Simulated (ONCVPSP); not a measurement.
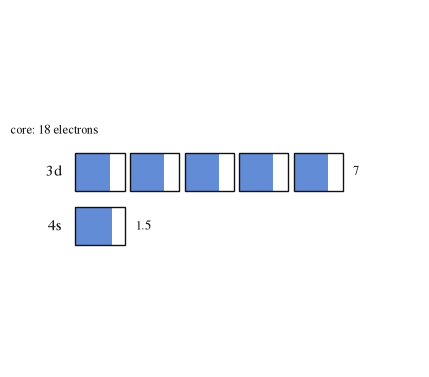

Figure 1. The valence shells of the reference configuration: a box for each of the 2l + 1 orbitals, shaded by the share of the shell that is filled, with the electron count at the right.

# Pseudopotential generation for Co

Cobalt (Co, Z = 27), core [Ar], reference valence 3d7 4s1.5 (an ion of charge +0.5), valence charge 9. Computed at this level: ONCV potential, PBE, scalar-relativistic, made with ONCVPSP 4.0.1.

## The input
```
# ATOM AND REFERENCE CONFIGURATION
# atsym  z   nc   nv     iexc    psfile
  Co 27.00    5    2        4      upf
#
#   n    l    f
    1    0    2.00
    2    0    2.00
    2    1    6.00
    3    0    2.00
    3    1    6.00
    3    2    7.00
    4    0    1.50
#
# PSEUDOPOTENTIAL AND OPTIMIZATION
# lmax
    2
#
#   l,   rc,      ep,       ncon, nbas, qcut
    0    1.90    0.00    4    8    3.20
    1    1.60    0.13    3    6    5.20
    2    1.15    0.00    5   10   11.60
#
# LOCAL POTENTIAL
# lloc, lpopt,  rc(5),   dvloc0
    4    5    0.75    1.00
#
# VANDERBILT-KLEINMAN-BYLANDER PROJECTORs
# l, nproj, debl
    0    1    0.90
    1    2    1.20
    2    2    3.50
#
# MODEL CORE CHARGE
# icmod, fcfact, rcfact
    2    0.70    1.00
#
# LOG DERIVATIVE ANALYSIS
# epsh1, epsh2, depsh
   -2.00    5.00    0.02
#
# OUTPUT GRID
# rlmax, drl
    6.00    0.01
#
# TEST CONFIGURATIONS
# ncnf
    4
# nvcnf
#   n    l    f
    2
    3    2    7.00
    4    0    2.00
#
    2
    3    2    7.00
    4    0    1.00
#
    2
    3    2    7.00
    4    0    0.00
#
    2
    3    2    7.50
    4    0    1.50
#
```

Hardware: 1 CPU thread, shared host.

Launched with:
```bash
oncvpsp.x < Co.dat > Co.out
```

## Output (extracts)
```
ONCVPSP  (Optimized Norm-Conservinng Vanderbilt PSeudopotential)
scalar-relativistic version 4.0.1

#   n    l    f        energy (Ha)
    1    0    2.00    -2.7919677E+02
    2    0    2.00    -3.3190148E+01
    2    1    6.00    -2.8447463E+01
    3    0    2.00    -3.9180368E+00
    3    1    6.00    -2.5671013E+00
    3    2    7.00    -4.5536925E-01
    4    0    1.50    -3.3034978E-01

Reference configufation results
  iterations    28
  all-electron total energy (Ha)   -1.39301356D+03

Begin loop to  construct optimized pseudo wave functions
and semi-local pseudopoentials for all angular momenta

Calculating optimized projector #   1

 for l=   0

    Fraction of norm inside rc  0.206390
    Optimizing pswf for qcut=   3.19 a_B^-1,  ecut=   5.10 Ha
    Residual kinetic energy error=  6.54D-04 Ha

    Energy error per electron        Cutoff
         Ha          eV             Ha
         0.01000     0.27211        3.07
         0.00100     0.02721        4.89
         0.00010     0.00272       10.73
         0.00001     0.00027       29.30

   Wellstate for l =  1  n =  4
     eigenvalue =   0.1300
     asymptotic potential =   0.6300
     half-point radius =  2.7760

   Wellstate for l =  1  n =  5
     eigenvalue =   1.3300
     asymptotic potential =   1.8300
     half-point radius =  3.4026

Calculating optimized projector #   1

 for l=   1

    Fraction of norm inside rc  0.119174
    Optimizing pswf for qcut=   5.21 a_B^-1,  ecut=  13.57 Ha
    Residual kinetic energy error=  3.37D-03 Ha

    Energy error per electron        Cutoff
         Ha          eV             Ha
         0.01000     0.27211       10.18
         0.00100     0.02721       38.00
         0.00010     0.00272       71.12

Calculating optimized projector #   2

 for l=   1

    Fraction of norm inside rc  0.122683
    Optimizing pswf for qcut=   5.21 a_B^-1,  ecut=  13.57 Ha
    Residual kinetic energy error=  4.67D-03 Ha

    Energy error per electron        Cutoff
         Ha          eV             Ha
         0.01000     0.27211        7.91
         0.00100     0.02721       54.52
         0.00010     0.00272       90.39

   Wellstate for l =  2  n =  5
     eigenvalue =   3.0446
     asymptotic potential =   3.5446
     half-point radius =  2.6816

Calculating optimized projector #   1

 for l=   2

    Fraction of norm inside rc  0.660116
    Optimizing pswf for qcut=  11.61 a_B^-1,  ecut=  67.45 Ha
    Residual kinetic energy error=  6.24D-04 Ha

    Energy error per electron        Cutoff
         Ha          eV             Ha
         0.01000     0.27211       54.91
         0.00100     0.02721       65.03
         0.00010     0.00272      222.52
         0.00001     0.00027      290.05

Calculating optimized projector #   2

 for l=   2

    Fraction of norm inside rc  0.069093
    Optimizing pswf for qcut=  11.61 a_B^-1,  ecut=  67.45 Ha
    Residual kinetic energy error=  9.50D-04 Ha

    Energy error per electron        Cutoff
         Ha          eV             Ha
         0.01000     0.27211       55.10
         0.00100     0.02721       67.46
         0.00010     0.00272      152.59
         0.00001     0.00027      328.34

Construct Vanderbilt / Kleinmman-Bylander projectors

B matrix Hermiticity error, ll=   1
   1   2    5.6509E-05

  Orthonormal projector coefficients -2.2943E+01  4.0710E+00

B matrix Hermiticity error, ll=   2
   1   2   -3.5401E-04

  Orthonormal projector coefficients -9.1778E+00 -3.5321E+00

Model core correction analysis
  based on d2Exc/dn_idn_j

d2excae - all-electron derivatives

   -2.638684D-02   -7.793732D-03
   -7.791332D-03   -3.694271D-02

d2excps - pseudofunction derivatives with no core correction

   -4.806870D-02   -8.620093D-03
   -8.616449D-03   -3.886265D-02

rms 2nd derivative error    1.089900E-02

amplitude prefactor, scale prefactor
    8.9904    1.2267

d2excps - pseudofunction derivatives with core correction

   -3.239234D-02   -7.798981D-03
   -7.796449D-03   -3.739302D-02

rms 2nd derivative error    3.011180E-03

Pseudoatom total energy  -28.902589

Diagnostic tests using Vanderbilt-Kleinman-Bylander pseudopotentials
  1 or more projectors used as specified by nproj input data

   l    rcore       rmatch      e in        delta e   norm test  slope test

   0   1.9015644   1.9593001  -0.3303498  -0.0000002   1.0000016   0.9999953

   1   1.6083020   1.6571335   0.1300000  -0.0008462   1.0002389   1.0002389
run_diag: lschvkbbe ERROR   2   2   1  60  1.32999999E+00  1.14699999E+00
   1   1.6083020   1.6571335   1.3300000  -0.1830000   0.0151025   0.0139601

   2   1.1504842   1.1854154  -0.4553693  -0.0000035   1.0001057   1.0001135
   2   1.1504842   1.1854154   3.0446307   0.0000703   1.0003196   1.0003196

 Testing for bound ghosts
   n   l    E NL Schr. Eq   E Basis Diag.   E Cutoff

       0                      -10.323996     51.38  WARNING - GHOST(-)
   1   0       -0.330350       -0.317415     51.38

       1                       -7.073482     58.22  WARNING - GHOST(-)
       1                       -1.638523     58.22  WARNING - GHOST(-)
   2   1       -0.154519       -0.051454     58.22

   3   2       -0.455373       -0.444971    418.58

 Testing for highly-localized positive-energy ghosts
       l    <radius>/rc     E Basis Diag.   E Cutoff

Test configuration 0

   n   l     f        eae           eps        diff
   1   0  2.0000 -279.19677447
   2   0  2.0000  -33.19014787
   2   1  6.0000  -28.44746256
   3   0  2.0000   -3.91803679
   3   1  6.0000   -2.56710128
   3   2  7.0000   -0.45536925   -0.45537280   -3.54D-06
   4   0  1.5000   -0.33034978   -0.33035000   -2.21D-07

    Total energies and differences
      AE_ref= -1.39301356D+03  AE_tst= -1.39301356D+03  dif=  0.00D+00
      PS_ref= -2.89025892D+01  PS_tst= -2.89025892D+01  dif=  3.55D-15
      PSP excitation error= -3.55D-15

Test configuration 1

   n   l     f        eae           eps        diff
   1   0  2.0000 -279.04129361
   2   0  2.0000  -33.03777093
   2   1  6.0000  -28.29482653
   3   0  2.0000   -3.76330270
   3   1  6.0000   -2.41210144
   3   2  7.0000   -0.30149814   -0.30266483   -1.17D-03
   4   0  2.0000   -0.20102196   -0.20095833    6.36D-05

    Total energies and differences
      AE_ref= -1.39301356D+03  AE_tst= -1.39314596D+03  dif= -1.32D-01
      PS_ref= -2.89025892D+01  PS_tst= -2.90349784D+01  dif= -1.32D-01
      PSP excitation error= -4.34D-06

Test configuration 2

   n   l     f        eae           eps        diff
   1   0  2.0000 -279.36759378
   2   0  2.0000  -33.35691557
   2   1  6.0000  -28.61456758
   3   0  2.0000   -4.08745788
   3   1  6.0000   -2.73676600
   3   2  7.0000   -0.62324404   -0.62184268    1.40D-03
   4   0  1.0000   -0.46903058   -0.46912784   -9.73D-05

    Total energies and differences
      AE_ref= -1.39301356D+03  AE_tst= -1.39281409D+03  dif=  1.99D-01
      PS_ref= -2.89025892D+01  PS_tst= -2.87030707D+01  dif=  2.00D-01
      PSP excitation error= -4.42D-05

Test configuration 3

   n   l     f        eae           eps        diff
   1   0  2.0000 -279.74961545
   2   0  2.0000  -33.72818336
   2   1  6.0000  -28.98672406
   3   0  2.0000   -4.46431717
   3   1  6.0000   -3.11384592
   3   2  7.0000   -0.99457889   -0.99030505    4.27D-03

    Total energies and differences
      AE_ref= -1.39301356D+03  AE_tst= -1.39219723D+03  dif=  8.16D-01
      PS_ref= -2.89025892D+01  PS_tst= -2.80859358D+01  dif=  8.17D-01
      PSP excitation error= -3.23D-04

Test configuration 4

   n   l     f        eae           eps        diff
   1   0  2.0000 -278.94652011
   2   0  2.0000  -32.93115435
   2   1  6.0000  -28.18933915
   3   0  2.0000   -3.66790455
   3   1  6.0000   -2.31946675
   3   2  7.5000   -0.22212581   -0.21973137    2.39D-03
   4   0  1.5000   -0.17973602   -0.18082866   -1.09D-03

    Total energies and differences
      AE_ref= -1.39301356D+03  AE_tst= -1.39318126D+03  dif= -1.68D-01
      PS_ref= -2.89025892D+01  PS_tst= -2.90695736D+01  dif= -1.67D-01
      PSP excitation error= -7.09D-04
```

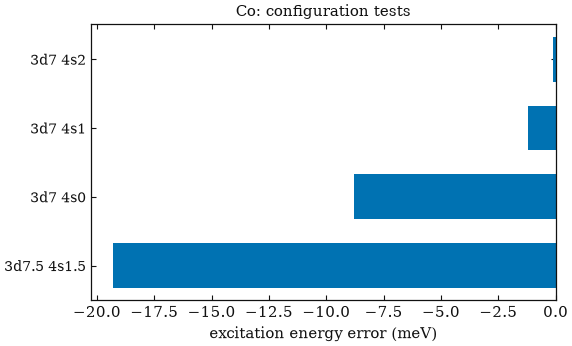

Figure 2. Errors, all-electron minus pseudo, of the energies of valence configurations relative to the unpolarised reference 3d7 4s1.5.

- Worst configuration: 3d7.5 4s1.5 (neutral): the error is -19 meV on an all-electron energy of -4.56 eV relative to the reference, or 0.42 %.
- Configurations within 10 meV and within 50 meV: 3 and 4 of 4.
- Errors in meV: 3d7 4s2: -0.1; 3d7 4s1: -1.2; 3d7 4s0: -8.8; 3d7.5 4s1.5: -19. The potential isn't sound: its ghost test gives GHOST(-) flagged for s at -280.9 eV, p at -192.5 eV, p at -44.6 eV; no localised positive-energy state flagged.

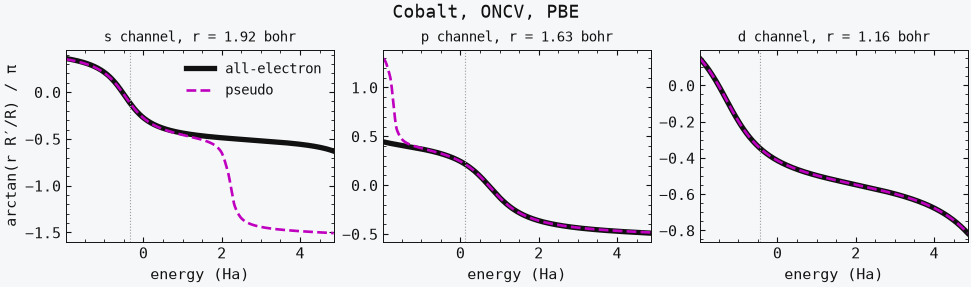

Figure 3. Unwrapped phase arctan(r R′/R) in units of π against energy, all-electron (solid) and pseudo (dashed); the pseudo phase is matched to the all-electron one at the reference energy. Here R(r) is the radial function. The dotted line marks the reference energy of the channel. Not drawn: f: not judged.

- Range over which the phases agree within 0.05 rad: s: up to about 0.8 Ha; p: from about -1.2 Ha upwards; d: over the whole range drawn.
- Ghost states: Going away from the reference energies, the phases part by more than π/2 in: s at about 2.2 Ha (above its reference energy, pseudo phase lower); p at about -1.7 Ha (below its reference energy, pseudo phase higher, at the flagged ghost). Such a step is either a state that only one of the two atoms has or an ordinary level shifted in energy. The separate test gives: GHOST(-) flagged for s at -280.9 eV, p at -192.5 eV, p at -44.6 eV; no localised positive-energy state flagged. The other bound ghosts lie below the range of the plot.

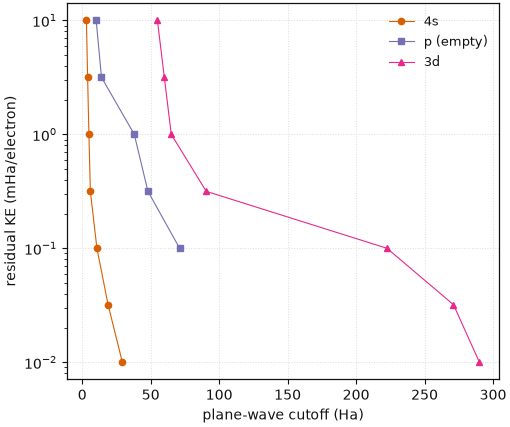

Figure 4. Residual kinetic energy of the pseudo-waves (the first of each channel, and further valence shells) beyond the plane-wave cutoff, as the generator prints it.

- Cutoffs for 1 mHa per electron: 3d: 65 Ha; p (empty): 38 Ha; 4s: 4.9 Ha.
- Hardest wave at 1 mHa per electron: 3d, with rc = 1.15 bohr and qcut = 11.6 1/bohr. The optimisation minimises, but can't always remove, the kinetic energy above qcut²/2 = 67.3 Ha, and a larger rc would as a rule soften the wave at some cost in transferability.
- Cutoffs for the occupied states: 65 Ha for 1 mHa and 223 Ha for 0.1 mHa per electron. The first is set by 3d.

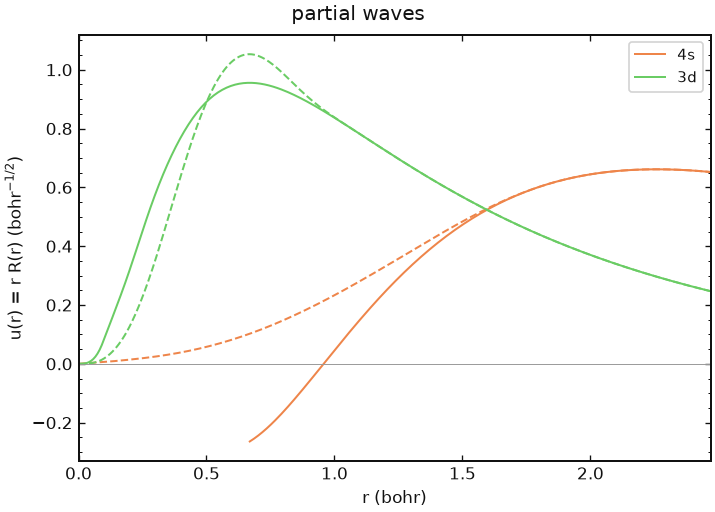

Figure 5. All-electron valence functions (solid) with their pseudo partners (dashed). The innermost oscillations of some all-electron curves aren't drawn. Reference configuration 3d7 4s1.5.

- Matching radii: 4s at 1.90 bohr; 3d at 1.15 bohr. The curves merge smoothly, so the plot gives these only roughly.
- Nodes of the pseudo-waves: 4s has no node; 3d has no node.
- Cutoffs needed: 65 Ha (loose) and 223 Ha (tight), as the cutoffs at which the residual kinetic energy of the hardest occupied pseudo-wave falls to 1 and 0.1 mHa per electron.

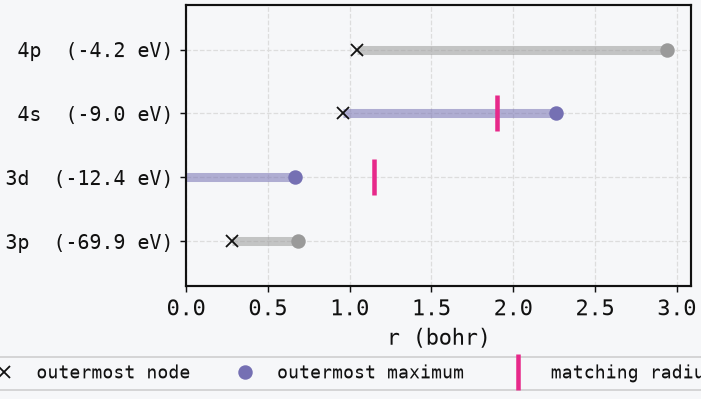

Figure 6. Outer shells of the all-electron reference atom: each bar runs from the outermost node (or the nucleus) to the outermost maximum of u(r); the tick is the radius chosen for the pseudo-wave. Shells without a tick have no pseudo-wave of their own. Levels, nodes and maxima are from ld1.x, scalar-relativistic.

- Radii against the shells: 3d: 1.15 bohr, outside the maximum; 4s: 1.90 bohr, between node and maximum.

## Summary

- outcome: generated, with a ghost state
- cutoffs needed: 65 Ha and 223 Ha (the cutoffs at which the residual kinetic energy of the hardest occupied pseudo-wave falls to 1 and 0.1 mHa per electron)
- ghost test: GHOST(-) flagged for s at -280.9 eV, p at -192.5 eV, p at -44.6 eV; no localised positive-energy state flagged
- largest excitation error: -19 meV (all-electron minus pseudo) for 3d7.5 4s1.5, out of 4 test configurations
- rms error of d²Exc/dni dnj: 10.90 mHa without and 3.01 mHa with the model core
- range over which the phases arctan(r R′/R) at the test radius agree within 0.05 rad (a looser test near the poles than one of phase shifts): s: up to about 0.8 Ha; p: from about -1.2 Ha upwards; d: over the whole range computed; f: not judged, local potential alone
- wall time: 3.9 s

## Notes

The potential has a bound ghost state, so it can't be used as it stands. The scattering phases part by more than π/2 and stay apart in s from about 2.2 Ha: a level there is either far displaced or one that only the pseudo-atom has.
